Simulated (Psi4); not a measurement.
# CHF3 (trifluoromethane) at MP2/aug-pcseg-3 (density fitting, density fitting for correlation, sweep point 4)

What is the vertical ionisation energy of CHF3 (trifluoromethane) at MP2/aug-pcseg-3 (density fitting, density fitting for correlation, sweep point 4)? 

The calculation is run with Psi4 1.11.

**1. Starting point**

CHF3 has 5 atoms, charge 0, and is taken as a singlet. As SMILES, `FC(F)F`. Geometry: relaxed at GFN2-xTB.

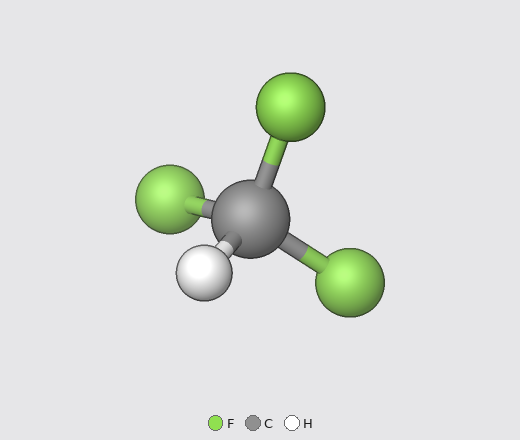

Viewed from a chosen angle; fluorine green, carbon grey, hydrogen white.

**2. The energy at MP2/aug-pcseg-3 (density fitting, density fitting for correlation, sweep point 4)**

Input file calc.py:

```python
import psi4

psi4.set_memory(1600000000)
psi4.set_num_threads(1)
psi4.set_output_file('psi4.out', False)

m = psi4.geometry("""
0 1
F     -0.667670    -0.332390     1.075060
C      0.018950     0.054610     0.006800
F      1.042420    -0.774930    -0.157420
F     -0.771270    -0.038770    -1.056390
H      0.377570     1.091490     0.131950
symmetry c1
""")

psi4.set_options({
    'basis': 'aug-pcseg-3',
    'puream': True,
    'scf_type': 'df',
    'num_frozen_docc': 4,
})

energy_value = psi4.energy("mp2")
print(f'mp2 energy: {energy_value:.10f} Eh')
for k, v in sorted(psi4.core.scalar_variables().items()):
    print(f'{k:45s} {v:18.10f}')
```

Command:

```bash
$ python calc.py
```

psi4.out:

```text
Psi4 1.11 release

   => Loading Basis Set <=

    Name: AUG-PCSEG-3
    Role: ORBITAL
    Keyword: BASIS

         ---------------------------------------------------------
                                   SCF
                              RHF Reference
                        1 Threads,   1525 MiB Core
         ---------------------------------------------------------

  ==> Geometry <==

    Molecular point group: c1
    Full point group: C1

    Geometry (in Angstrom), charge = 0, multiplicity = 1:

       Center              X                  Y                   Z               Mass
    ------------   -----------------  -----------------  -----------------  -----------------
         F           -0.568741112529    -0.046423411930     1.109650585143    18.998403162730
         C            0.117878887471     0.340576588070     0.041390585143    12.000000000000
         F            1.141348887471    -0.488963411930    -0.122829414857    18.998403162730
         F           -0.672341112529     0.247196588070    -1.021799414857    18.998403162730
         H            0.476498887471     1.377456588070     0.166540585143     1.007825032230

  Running in c1 symmetry.

  Rotational constants: A =      0.34820  B =      0.34814  C =      0.19125 [cm^-1]
  Rotational constants: A =  10438.85332  B =  10437.01953  C =   5733.48372 [MHz]
  Nuclear repulsion =  134.276546019310217

  Charge       = 0
  Multiplicity = 1
  Electrons    = 34
  Nalpha       = 17
  Nbeta        = 17

  ==> Algorithm <==

  SCF Algorithm Type is DF.
  DIIS enabled.
  MOM disabled.
  Fractional occupation disabled.
  Guess Type is SAD.
  Energy threshold   = 1.00e-08
  Density threshold  = 1.00e-08
  Integral threshold = 1.00e-12

  ==> Primary Basis <==

  Basis Set: AUG-PCSEG-3
    Blend: AUG-PCSEG-3
    Number of shells: 99
    Number of basis functions: 389
    Number of Cartesian functions: 502
    Spherical Harmonics?: true
    Max angular momentum: 4

   => Loading Basis Set <=

    Name: (AUG-PCSEG-3 AUX)
    Role: JKFIT
    Keyword: DF_BASIS_SCF

  ==> Integral Setup <==

  DFHelper Memory: AOs need 0.396 GiB; user supplied 1.118 GiB.
  SCF_SUBTYPE=INCORE selected. In-core MEM_DF algorithm will be used.
  Using in-core AOs.

  ==> MemDFJK: Density-Fitted J/K Matrices <==

    J tasked:                   Yes
    K tasked:                   Yes
    wK tasked:                   No
    Memory [MiB]:              1144
    Algorithm:                 Core
    Schwarz Cutoff:           1E-12
    Mask sparsity (%):       0.5406
    Fitting Condition:        1E-10

   => Auxiliary Basis Set <=

  Basis Set: (AUG-PCSEG-3 AUX)
    Blend: DEF2-UNIVERSAL-JKFIT
    Number of shells: 106
    Number of basis functions: 324
    Number of Cartesian functions: 388
    Spherical Harmonics?: true
    Max angular momentum: 4

  Minimum eigenvalue in the overlap matrix is 2.8126660062E-06.
  Reciprocal condition number of the overlap matrix is 2.4842844621E-07.
    Using symmetric orthogonalization.

  ==> Pre-Iterations <==

  SCF Guess: Superposition of Atomic Densities via on-the-fly atomic UHF (no occupation information).

   -------------------------
    Irrep   Nso     Nmo
   -------------------------
     A        389     389
   -------------------------
    Total     389     389
   -------------------------

  ==> Iterations <==

                           Total Energy        Delta E     RMS |[F,P]|

   @DF-RHF iter SAD:  -336.33939466010736   -3.36339e+02   0.00000e+00
   @DF-RHF iter   1:  -336.85660756799189   -5.17213e-01   1.23109e-03 ADIIS/DIIS
   @DF-RHF iter   2:  -336.91281268146133   -5.62051e-02   7.60098e-04 ADIIS/DIIS
   @DF-RHF iter   3:  -336.93619250262969   -2.33798e-02   8.01516e-05 DIIS
   @DF-RHF iter   4:  -336.93692769640631   -7.35194e-04   2.13813e-05 DIIS
   @DF-RHF iter   5:  -336.93697584271854   -4.81463e-05   6.16731e-06 DIIS
   @DF-RHF iter   6:  -336.93698132767440   -5.48496e-06   8.83783e-07 DIIS
   @DF-RHF iter   7:  -336.93698145935832   -1.31684e-07   1.52475e-07 DIIS
   @DF-RHF iter   8:  -336.93698146332383   -3.96551e-09   3.06795e-08 DIIS
   @DF-RHF iter   9:  -336.93698146342911   -1.05274e-10   1.31915e-08 DIIS
   @DF-RHF iter  10:  -336.93698146344275   -1.36424e-11   3.32981e-09 DIIS
  Energy and wave function converged.

  ==> Post-Iterations <==

    Orbital Energies [Eh]
    ---------------------

    Doubly Occupied:

       1A    -26.340519     2A    -26.340471     3A    -26.340347
       4A    -11.507918     5A     -1.740032     6A     -1.643189
       7A     -1.643011     8A     -0.990380     9A     -0.850543
      10A     -0.830914    11A     -0.830870    12A     -0.715763
      13A     -0.715704    14A     -0.672301    15A     -0.672222
      16A     -0.655474    17A     -0.595037

    Virtual:

      18A      0.018939    19A      0.034218    20A      0.034219
      21A      0.034330    22A      0.086235    23A      0.092940
      24A      0.092943    25A      0.094571    26A      0.094583
      27A      0.096301    28A      0.114791    29A      0.114968
      30A      0.114970    31A      0.135675    32A      0.137259
      33A      0.149271    34A      0.149278    35A      0.204692
      36A      0.204711    37A      0.211696    38A      0.227228
      39A      0.227232    40A      0.228227    41A      0.249083
      42A      0.260683    43A      0.260690    44A      0.270025
      45A      0.276229    46A      0.276254    47A      0.293868
      48A      0.293879    49A      0.304759    50A      0.304766
      51A      0.308580    52A      0.333871    53A      0.335331
      54A      0.349712    55A      0.353486    56A      0.353508
      57A      0.360535    58A      0.360544    59A      0.407233
      60A      0.414860    61A      0.414950    62A      0.456156
      63A      0.456169    64A      0.456558    65A      0.457955
      66A      0.481877    67A      0.481880    68A      0.483647
      69A      0.494752    70A      0.503063    71A      0.503072
      72A      0.509170    73A      0.522776    74A      0.522781
      75A      0.527831    76A      0.530938    77A      0.530947
      78A      0.544089    79A      0.544191    80A      0.545439
      81A      0.572838    82A      0.578237    83A      0.578241
      84A      0.610486    85A      0.611844    86A      0.611876
      87A      0.643440    88A      0.651138    89A      0.651144
      90A      0.662151    91A      0.662540    92A      0.662570
      93A      0.670524    94A      0.690044    95A      0.690100
      96A      0.716699    97A      0.719550    98A      0.719568
      99A      0.762986   100A      0.763001   101A      0.778653
     102A      0.795370   103A      0.836465   104A      0.862217
     105A      0.862236   106A      0.862291   107A      0.880280
     108A      0.880290   109A      0.895930   110A      0.913848
     111A      0.940163   112A      0.944058   113A      0.944101
     114A      0.970813   115A      0.970819   116A      0.984294
     117A      0.984301   118A      1.018750   119A      1.018785
     120A      1.023396   121A      1.063815   122A      1.063893
     123A      1.074429   124A      1.093286   125A      1.093287
     126A      1.097719   127A      1.170648   128A      1.170667
     129A      1.176544   130A      1.177303   131A      1.178714
     132A      1.178740   133A      1.199439   134A      1.199445
     135A      1.212841   136A      1.242709   137A      1.242760
     138A      1.273053   139A      1.291400   140A      1.291427
     141A      1.292548   142A      1.307924   143A      1.308895
     144A      1.308913   145A      1.330529   146A      1.330578
     147A      1.395726   148A      1.402046   149A      1.431659
     150A      1.431699   151A      1.465093   152A      1.509467
     153A      1.509480   154A      1.540920   155A      1.549111
     156A      1.549151   157A      1.572694   158A      1.583893
     159A      1.583908   160A      1.589827   161A      1.605468
     162A      1.605495   163A      1.652523   164A      1.652552
     165A      1.692265   166A      1.692298   167A      1.704589
     168A      1.709273   169A      1.715423   170A      1.715466
     171A      1.737319   172A      1.740464   173A      1.767365
     174A      1.767395   175A      1.817082   176A      1.841116
     177A      1.841130   178A      1.871472   179A      1.936026
     180A      1.936069   181A      1.989641   182A      2.038702
     183A      2.038718   184A      2.040789   185A      2.086509
     186A      2.200249   187A      2.211595   188A      2.211711
     189A      2.282901   190A      2.282937   191A      2.303431
     192A      2.387559   193A      2.387686   194A      2.501550
     195A      2.587617   196A      2.587751   197A      2.632855
     198A      2.632941   199A      2.798130   200A      2.810509
     201A      2.810553   202A      3.075699   203A      3.099067
     204A      3.099091   205A      3.141658   206A      3.195594
     207A      3.210925   208A      3.210949   209A      3.260385
     210A      3.260792   211A      3.483137   212A      3.562340
     213A      3.562369   214A      3.688282   215A      3.713075
     216A      3.743118   217A      3.743223   218A      3.823314
     219A      3.925456   220A      3.925563   221A      3.948061
     222A      3.948191   223A      3.979232   224A      4.061430
     225A      4.061628   226A      4.117852   227A      4.248842
     228A      4.256868   229A      4.307801   230A      4.307911
     231A      4.357947   232A      4.358020   233A      4.400781
     234A      4.414523   235A      4.414641   236A      4.585945
     237A      4.609969   238A      4.610143   239A      4.621182
     240A      4.880819   241A      4.880972   242A      5.061608
     243A      5.061808   244A      5.073014   245A      5.187935
     246A      5.192182   247A      5.192379   248A      5.284588
     249A      5.286517   250A      5.286723   251A      5.340730
     252A      5.354874   253A      5.355072   254A      5.418099
     255A      5.474524   256A      5.477275   257A      5.477317
     258A      5.555298   259A      5.624508   260A      5.624787
     261A      5.738936   262A      5.739107   263A      5.962562
     264A      6.061567   265A      6.062321   266A      6.066776
     267A      6.102964   268A      6.103062   269A      6.987904
     270A      6.988189   271A      6.995823   272A      7.141875
     273A      7.301636   274A      7.301760   275A      7.415966
     276A      7.416154   277A      7.646860   278A      7.783880
     279A      7.783978   280A      7.987507   281A      8.149681
     282A      8.150207   283A      8.378803   284A      8.379110
     285A      8.443898   286A      8.476346   287A      8.729318
     288A      8.729406   289A      8.738085   290A      8.738930
     291A      8.747143   292A      8.747206   293A      8.751732
     294A      8.786414   295A      8.786500   296A      8.838531
     297A      8.838602   298A      8.926705   299A      8.980204
     300A      8.980621   301A      9.088777   302A      9.089230
     303A      9.182100   304A      9.232082   305A      9.241730
     306A      9.241988   307A      9.358072   308A      9.373193
     309A      9.375012   310A      9.375120   311A      9.412188
     312A      9.412253   313A      9.426535   314A      9.464226
     315A      9.484257   316A      9.484512   317A      9.655198
     318A      9.692207   319A      9.692441   320A      9.741909
     321A      9.848772   322A      9.879320   323A      9.880331
     324A      9.892125   325A     10.097737   326A     10.128914
     327A     10.129170   328A     10.262521   329A     10.400239
     330A     10.401000   331A     10.525228   332A     10.527672
     333A     10.982099   334A     10.982551   335A     11.019423
     336A     11.132838   337A     11.133541   338A     11.297240
     339A     11.504903   340A     12.142076   341A     12.182545
     342A     12.182566   343A     12.206116   344A     12.206181
     345A     12.264584   346A     12.264680   347A     12.269977
     348A     12.507179   349A     12.522919   350A     12.523248
     351A     12.705934   352A     12.706149   353A     12.833491
     354A     13.212257   355A     13.212348   356A     13.235019
     357A     13.337574   358A     13.337814   359A     13.399862
     360A     13.399906   361A     13.536565   362A     13.536693
     363A     17.285263   364A     17.285408   365A     17.750615
     366A     17.821047   367A     17.821138   368A     20.220554
     369A     20.220643   370A     21.115222   371A     26.942953
     372A     27.990673   373A     28.001086   374A     28.001105
     375A     28.026596   376A     28.030145   377A     28.030208
     378A     28.264045   379A     28.288613   380A     28.288727
     381A     28.318384   382A     28.368481   383A     28.368602
     384A     28.522343   385A     28.522797   386A     28.928853
     387A     58.714698   388A     59.088165   389A     59.088442

    Final Occupation by Irrep:
              A
    DOCC [    17 ]
    NA   [    17 ]
    NB   [    17 ]

  @DF-RHF Final Energy:  -336.93698146344275

   => Energetics <=

    Nuclear Repulsion Energy =            134.2765460193102172
    One-Electron Energy =                -736.2576633411232478
    Two-Electron Energy =                 265.0441358583702822
    Total Energy =                       -336.9369814634427485

Computation Completed

Properties will be evaluated at   0.000000,   0.000000,   0.000000 [a0]

Properties computed using the SCF density matrix

 Multipole Moments:

 ------------------------------------------------------------------------------------
     Multipole            Electronic (a.u.)      Nuclear  (a.u.)        Total (a.u.)
 ------------------------------------------------------------------------------------

 L = 1.  Multiply by 2.5417464519 to convert [e a0] to [Debye]
 Dipole X            :         -0.3097750            0.5407870            0.2310120
 Dipole Y            :         -0.8964489            1.5631890            0.6667401
 Dipole Z            :         -0.1075753            0.1891236            0.0815483
 Magnitude           :                                                    0.7103232

 ------------------------------------------------------------------------------------

	total time  =          4 seconds =       0.07 minutes

  //>>>>>>>>>>>>>>>>>>>>>>>>>>>>>>>>>>>//
  //               DFMP2               //
  //<<<<<<<<<<<<<<<<<<<<<<<<<<<<<<<<<<<//

   => Loading Basis Set <=

    Name: (AUG-PCSEG-3 AUX)
    Role: RIFIT
    Keyword: DF_BASIS_MP2

	 --------------------------------------------------------
	                          DF-MP2
	      2nd-Order Density-Fitted Moller-Plesset Theory
	              RMP2 Wavefunction,   1 Threads

	 --------------------------------------------------------

   => Auxiliary Basis Set <=

  Basis Set: (AUG-PCSEG-3 AUX)
    Blend: DEF2-QZVPPD-RI
    Number of shells: 167
    Number of basis functions: 693
    Number of Cartesian functions: 925
    Spherical Harmonics?: true
    Max angular momentum: 5

	 --------------------------------------------------------
	                 NBF =   389, NAUX =   693
	 --------------------------------------------------------
	   CLASS    FOCC     OCC    AOCC    AVIR     VIR    FVIR
	   PAIRS       4      17      13     372     372       0
	 --------------------------------------------------------

	-----------------------------------------------------------
	 ==================> DF-MP2 Energies <====================
	-----------------------------------------------------------
	 Reference Energy          =    -336.9369814634427485 [Eh]
	 Singles Energy            =      -0.0000000000000000 [Eh]
	 Same-Spin Energy          =      -0.2489733799082378 [Eh]
	 Opposite-Spin Energy      =      -0.7314689319095405 [Eh]
	 Correlation Energy        =      -0.9804423118177784 [Eh]
	 Total Energy              =    -337.9174237752605450 [Eh]
	-----------------------------------------------------------
	 ================> DF-SCS-MP2 Energies <==================
	-----------------------------------------------------------
	 SCS Same-Spin Scale       =       0.3333333333333333 [-]
	 SCS Opposite-Spin Scale   =       1.2000000000000000 [-]
	 SCS Same-Spin Energy      =      -0.0829911266360793 [Eh]
	 SCS Opposite-Spin Energy  =      -0.8777627182914486 [Eh]
	 SCS Correlation Energy    =      -0.9607538449275279 [Eh]
	 SCS Total Energy          =    -337.8977353083702724 [Eh]
	-----------------------------------------------------------

	total time  =          2 seconds =       0.03 minutes
```

On the terminal:

```text
mp2 energy: -337.9174237753 Eh
CURRENT CORRELATION ENERGY                         -0.9804423118
CURRENT ENERGY                                   -337.9174237753
CURRENT REFERENCE ENERGY                         -336.9369814634
CUSTOM SCS-MP2 CORRELATION ENERGY                  -0.9607538449
CUSTOM SCS-MP2 TOTAL ENERGY                      -337.8977353084
DD SOLVATION ENERGY                                 0.0000000000
HF KINETIC ENERGY                                 336.8088421328
HF POTENTIAL ENERGY                              -673.7458235963
HF TOTAL ENERGY                                  -336.9369814634
HF VIRIAL RATIO                                     2.0003804512
MP2 CORRELATION ENERGY                             -0.9804423118
MP2 DOUBLES ENERGY                                 -0.9804423118
MP2 OPPOSITE-SPIN CORRELATION ENERGY               -0.7314689319
MP2 SAME-SPIN CORRELATION ENERGY                   -0.2489733799
MP2 SINGLES ENERGY                                 -0.0000000000
MP2 TOTAL ENERGY                                 -337.9174237753
NUCLEAR REPULSION ENERGY                          134.2765460193
ONE-ELECTRON ENERGY                              -736.2576633411
PCM POLARIZATION ENERGY                             0.0000000000
PE ENERGY                                           0.0000000000
SCF ITERATION ENERGY                             -336.9369814634
SCF ITERATIONS                                     10.0000000000
SCF TOTAL ENERGY                                 -336.9369814634
SCS-MP2 CORRELATION ENERGY                         -0.9607538449
SCS-MP2 TOTAL ENERGY                             -337.8977353084
TWO-ELECTRON ENERGY                               265.0441358584
```

Run time: 7.2 s. Hardware: 1 thread of Intel Xeon 6975P-C (Granite Rapids), shared host; peak memory 1.1 GiB.

(Part 1 of 2 ends here.)
